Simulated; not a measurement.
Geometry relaxation, with input and output: Si2H5Cl3 (part 1 of 2)

- system: Si2H5Cl3
- method: RKS B3LYP-D4/def2-SVP

The input holds or restrains some coordinates. It belongs to a series of runs on one base structure; here: pulled along the bonds that form and break, towards end A.

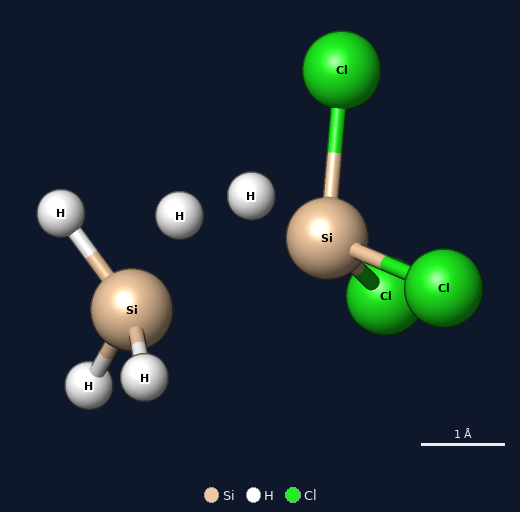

**Figure 1.** The structure as given in the input (ball-and-stick view, seen at a tilt).

### Input
```yaml
crystal:
  periodic: [false, false, false]
  atoms:
    - { symbol: Si, position_ang: [-0.8634, -0.7369, -0.5312] }
    - { symbol: H, position_ang: [0.5852, -0.9826, 0.647] }
    - { symbol: Cl, position_ang: [0.1075, -2.2517, -1.5343] }
    - { symbol: Cl, position_ang: [-1.9162, -1.6085, 1.0075] }
    - { symbol: Cl, position_ang: [-2.3193, -0.1516, -1.8465] }
    - { symbol: H, position_ang: [1.2272, -0.3653, 1.0388] }
    - { symbol: Si, position_ang: [0.6332, 1.2331, 0.2365] }
    - { symbol: H, position_ang: [0.2171, 2.5311, -0.3439] }
    - { symbol: H, position_ang: [1.9435, 0.9651, -0.3408] }
    - { symbol: H, position_ang: [0.3852, 1.3673, 1.6667] }
basis:
  gaussian: { orbitals: def2-SVP }
hamiltonian:
  xc: b3lyp
  dispersion: d4
relax:
  f_tol: 0.15
  max_steps: 25
  restrain:
    - { distance: [0, 6], at: 3.52, k: 30.0 }
    - { distance: [5, 1], at: 1.92, k: 30.0 }
    - { distance: [0, 1], at: 1.42, k: 30.0 }
    - { distance: [5, 6], at: 1.42, k: 30.0 }
```

Hardware: 2 threads of Arm Neoverse V1, 24 GiB of memory available, shared host.

Launch command:
```bash
dft run input.yaml --threads 2 --pin off --max-ram 3072MiB --backend cpu --events-out ev --progress --plain --runs-dir out
```

### Output
```
The last accepted step is kept in [file] (removed where the run ends without a failure and the disk answers)
Engine: dft, aarch64-unknown-linux-gnu
Functional definition: B3LYP
  parameter a0 = 0.2
  parameter ax = 0.72
  parameter ac = 0.81
  exchange = (1 - a0 - ax)*slater_x + ax*b88_x + a0*exact_x
  correlation = (1 - ac)*vwn_rpa_c + ac*lyp_c
1138 factors; integrals over basis functions are off by at most 3.9e-4 eV
mean field evaluation 1: about -53390.0828 eV, gradient 1.8e1 eV
mean field evaluation 2: about -53389.8907 eV, gradient 2.0e1 eV
mean field evaluation 4: about -53390.9817 eV, gradient 5.6e-1 eV
mean field evaluation 8: about -53390.9794 eV, gradient 5.8e-3 eV
mean field -53390.97944616 eV, -1962.0823049408 hartree, gradient 2.7e-5 eV, S^2 0.000000; 0 other end points of the search recorded, 0 dependent functions left out
the calculation of the forces begins
reference -53390.97972717 eV, -1962.0823152675 hartree; 42, 42 occupied and 73, 73 virtual orbitals, 1138 factors
relax step   1: F+E_penalty+E_count = -53391.61787676 eV  Δ(F+E_penalty+E_count) = +0.000e0 eV  max|allowed force component| = 3.542e0 eV/Å  E_restraint = 32.87186285 eV  max|allowed force component, restraints' pulls added| = 2.639e1 eV/Å  Δτ_max = 0.0000 Å  (23 SCF iters, accepted)
  distance Si 0 - Si 6 = 2.5904 Å
  distance H 5 - H 1 = 0.9730 Å
  distance Si 0 - H 1 = 1.8833 Å
  distance H 5 - Si 6 = 1.8845 Å
these checks for a lower state are left out or cut short: starts, cluster_reference, orbital_swaps, neighbouring_geometries, increment
1138 factors; integrals over basis functions are off by at most 9.2e-4 eV
mean field evaluation 16: about -53388.5547 eV, gradient 7.6e-1 eV
mean field -53388.55950379 eV, -1961.9933736991 hartree, gradient 2.8e-5 eV, S^2 0.000000; 0 other end points of the search recorded, 0 dependent functions left out
[... from here on the field's lines of each further geometry are left out, up to the last ...]
relax step   2: F+E_penalty+E_count = -53389.14839343 eV  Δ(F+E_penalty+E_count) = +2.469e0 eV  max|allowed force component| = 3.503e0 eV/Å  E_restraint = 15.50989096 eV  max|allowed force component, restraints' pulls added| = 1.731e1 eV/Å  Δτ_max = 0.1949 Å  (30 SCF iters, accepted)
relax step   3: F+E_penalty+E_count = -53387.62554813 eV  Δ(F+E_penalty+E_count) = +1.523e0 eV  max|allowed force component| = 3.005e0 eV/Å  E_restraint = 4.83544887 eV  max|allowed force component, restraints' pulls added| = 9.256e0 eV/Å  Δτ_max = 0.1949 Å  (42 SCF iters, accepted)
relax step   4: F+E_penalty+E_count = -53388.52522268 eV  Δ(F+E_penalty+E_count) = -8.997e-1 eV  max|allowed force component| = 2.334e0 eV/Å  E_restraint = 0.42331514 eV  max|allowed force component, restraints' pulls added| = 2.932e0 eV/Å  Δτ_max = 0.1948 Å  (34 SCF iters, accepted)
relax step   5: F+E_penalty+E_count = -53390.10650248 eV  Δ(F+E_penalty+E_count) = -1.581e0 eV  max|allowed force component| = 2.014e0 eV/Å  E_restraint = 0.01203404 eV  max|allowed force component, restraints' pulls added| = 2.031e0 eV/Å  Δτ_max = 0.1991 Å  (27 SCF iters, accepted)
relax step   6: F+E_penalty+E_count = -53391.39554379 eV  Δ(F+E_penalty+E_count) = -1.289e0 eV  max|allowed force component| = 1.721e0 eV/Å  E_restraint = 0.02481040 eV  max|allowed force component, restraints' pulls added| = 1.263e0 eV/Å  Δτ_max = 0.1950 Å  (25 SCF iters, accepted)
relax step   7: F+E_penalty+E_count = -53392.33727754 eV  Δ(F+E_penalty+E_count) = -9.417e-1 eV  max|allowed force component| = 1.449e0 eV/Å  E_restraint = 0.03445577 eV  max|allowed force component, restraints' pulls added| = 1.175e0 eV/Å  Δτ_max = 0.1912 Å  (25 SCF iters, accepted)
relax step   8: F+E_penalty+E_count = -53393.00827525 eV  Δ(F+E_penalty+E_count) = -6.710e-1 eV  max|allowed force component| = 1.611e0 eV/Å  E_restraint = 0.03807884 eV  max|allowed force component, restraints' pulls added| = 9.982e-1 eV/Å  Δτ_max = 0.1950 Å  (25 SCF iters, accepted)
relax step   9: F+E_penalty+E_count = -53393.39907124 eV  Δ(F+E_penalty+E_count) = -3.908e-1 eV  max|allowed force component| = 1.731e0 eV/Å  E_restraint = 0.03615457 eV  max|allowed force component, restraints' pulls added| = 6.155e-1 eV/Å  Δτ_max = 0.2000 Å  (25 SCF iters, accepted)
relax step  10: F+E_penalty+E_count = -53393.62490858 eV  Δ(F+E_penalty+E_count) = -2.258e-1 eV  max|allowed force component| = 1.725e0 eV/Å  E_restraint = 0.04607333 eV  max|allowed force component, restraints' pulls added| = 2.484e-1 eV/Å  Δτ_max = 0.2000 Å  (26 SCF iters, accepted)
relax step  11: F+E_penalty+E_count = -53393.72498282 eV  Δ(F+E_penalty+E_count) = -1.001e-1 eV  max|allowed force component| = 1.710e0 eV/Å  E_restraint = 0.05085975 eV  max|allowed force component, restraints' pulls added| = 3.930e-1 eV/Å  Δτ_max = 0.1951 Å  (25 SCF iters, accepted)
relax step  12: F+E_penalty+E_count = -53393.78757421 eV  Δ(F+E_penalty+E_count) = -6.259e-2 eV  max|allowed force component| = 1.494e0 eV/Å  E_restraint = 0.04689504 eV  max|allowed force component, restraints' pulls added| = 5.212e-1 eV/Å  Δτ_max = 0.1931 Å  (26 SCF iters, accepted)
relax step  13: F+E_penalty+E_count = -53393.87228110 eV  Δ(F+E_penalty+E_count) = -8.471e-2 eV  max|allowed force component| = 1.321e0 eV/Å  E_restraint = 0.03660142 eV  max|allowed force component, restraints' pulls added| = 3.359e-1 eV/Å  Δτ_max = 0.1999 Å  (26 SCF iters, accepted)
relax step  14: F+E_penalty+E_count = -53393.93018456 eV  Δ(F+E_penalty+E_count) = -5.790e-2 eV  max|allowed force component| = 1.154e0 eV/Å  E_restraint = 0.02640020 eV  max|allowed force component, restraints' pulls added| = 2.272e-1 eV/Å  Δτ_max = 0.1914 Å  (26 SCF iters, accepted)
the calculation of the forces begins
reference -53393.41735187 eV, -1962.1718963232 hartree; 42, 42 occupied and 73, 73 virtual orbitals, 1139 factors
relax step  15: F+E_penalty+E_count = -53393.96295646 eV  Δ(F+E_penalty+E_count) = -3.277e-2 eV  max|allowed force component| = 9.915e-1 eV/Å  E_restraint = 0.02081610 eV  max|allowed force component, restraints' pulls added| = 5.375e-2 eV/Å  Δτ_max = 0.1972 Å  (26 SCF iters, accepted)
  distance Si 0 - Si 6 = 3.5297 Å
  distance H 5 - H 1 = 1.9325 Å
  distance Si 0 - H 1 = 1.4416 Å
  distance H 5 - Si 6 = 1.4459 Å
1139 factors; integrals over basis functions are off by at most 6.8e-4 eV
mean field evaluation 128: about -53393.4171 eV, gradient 2.1e-4 eV
```

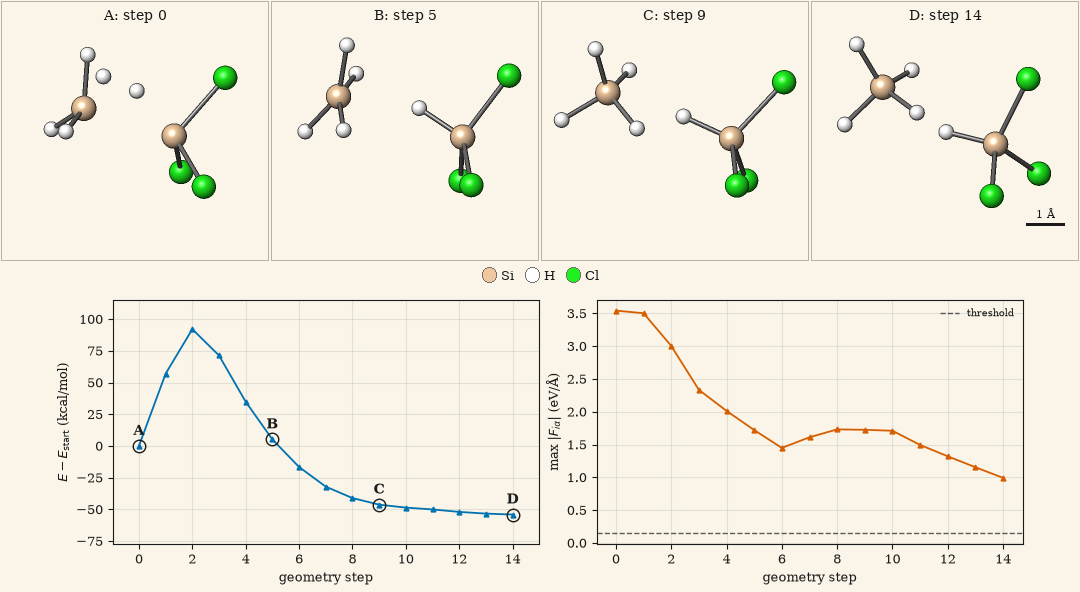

**Figure 2.** Frames of the restrained relaxation (ball-and-stick view, seen at a tilt) above the curves, on which the letters mark them (the first geometry is step 0 here and step 1 in the log).

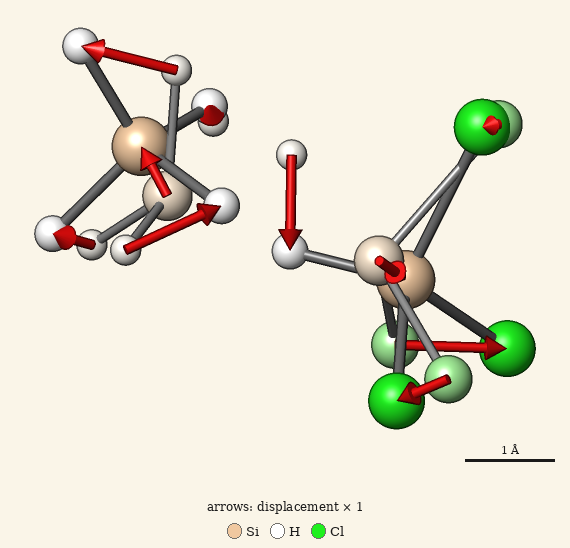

**Figure 3.** Start (faint) and end (solid) with the displacements as red arrows, at true length (ball-and-stick view, seen at a tilt). The two geometries are laid on each other by the best rigid fit. The atom that moves furthest after the best rigid fit is Cl3 (1.29 Å). By element the largest moves are Cl 1.29 Å, H 1.25 Å, Si 0.64 Å. Among the contacts that change: Si1–H2 1.883 → 1.442 Å, H6–Si7 1.885 → 1.446 Å, Si7–H10 1.458 → 1.492 Å, Si1–Cl5 2.047 → 2.057 Å. New bonds form: H6–Si7 (1.88 → 1.45 Å), Si1–H2 (1.88 → 1.44 Å). Among the angles that change: H9–Si7–H10 124.0° → 110.0°, Cl4–Si1–Cl5 103.7° → 109.5°, Cl3–Si1–Cl5 103.4° → 108.7°. Over 14 geometry steps the energy falls by 54.1 kcal/mol. Largest force component: 3.5 eV/Å at the start, 0.99 eV/Å at the end. (Atoms are counted from 1 in the order of the input.)

```
mean field -53393.41706606 eV, -1962.1718858198 hartree, gradient 8.7e-6 eV, S^2 0.000000; 1 other end points of the search recorded, 0 dependent functions left out
the calculation of the forces begins
reference -53393.41735187 eV, -1962.1718963232 hartree; 42, 42 occupied and 73, 73 virtual orbitals, 1139 factors
Total energy: -53393.96324227 eV, -1962.1919574251 hartree
Atom 0 at    -0.783375    -1.310289    -0.778483 Å, force    -0.702137    -0.429888    -0.295167 eV/Å
Atom 1 at     0.560716    -0.870590    -0.498620 Å, force     0.453011    -0.004756    -0.217331 eV/Å
Atom 2 at    -0.740230    -3.161661    -1.675727 Å, force     0.004619    -0.002512     0.012115 eV/Å
Atom 3 at    -1.799626    -1.443646     1.004622 Å, force    -0.022799     0.001917     0.015457 eV/Å
Atom 4 at    -1.754816     0.003781    -2.027773 Å, force     0.004711    -0.007016    -0.009895 eV/Å
Atom 5 at     1.062671    -0.040116     1.172624 Å, force     0.195966    -0.558336     0.504727 eV/Å
Atom 6 at     0.906019     1.350768     0.810038 Å, force     0.058929     0.991450    -0.029946 eV/Å
Atom 7 at    -0.444250     1.541571     0.215661 Å, force    -0.001474     0.019856     0.030335 eV/Å
Atom 8 at     1.932129     1.688042    -0.218951 Å, force    -0.003272     0.007135     0.009783 eV/Å
Atom 9 at     1.060761     2.242140     1.996409 Å, force     0.012446    -0.017851    -0.020077 eV/Å
Dipole moment:     0.186470     0.075165     0.054551 e Å
```

### Trajectory as extended XYZ (Å, eV, eV/Å), 15 frames, from step=1 to step=15
```
10
Properties=species:S:1:pos:R:3:forces:R:3 step=1 energy=-53391.61788
Si   -0.8634   -0.7369   -0.5312   -0.5195   1.8484  -0.7515
H     0.5852   -0.9826    0.6470    3.5423   1.6694   2.4635
Cl    0.1075   -2.2517   -1.5343    0.4714  -0.2094  -0.0022
Cl   -1.9162   -1.6085    1.0075    0.0327  -0.1235   0.5094
Cl   -2.3193   -0.1516   -1.8465   -0.4734   0.3719  -0.4761
H     1.2272   -0.3653    1.0388   -1.2355  -3.4490  -0.2941
Si    0.6332    1.2331    0.2365   -2.4562   0.1386  -1.9683
H     0.2171    2.5311   -0.3439   -0.0700   0.4031  -0.1444
H     1.9435    0.9651   -0.3408    0.5868  -0.3767   0.0502
H     0.3852    1.3673    1.6667    0.1215  -0.2729   0.6136
```

Time and hardware: the B3LYP-D4/def2-SVP relaxation behind this (10 atoms in its input) took 60 s (wall time) on 2 threads of Arm Neoverse V1. The machine was shared, and the program was a development build.
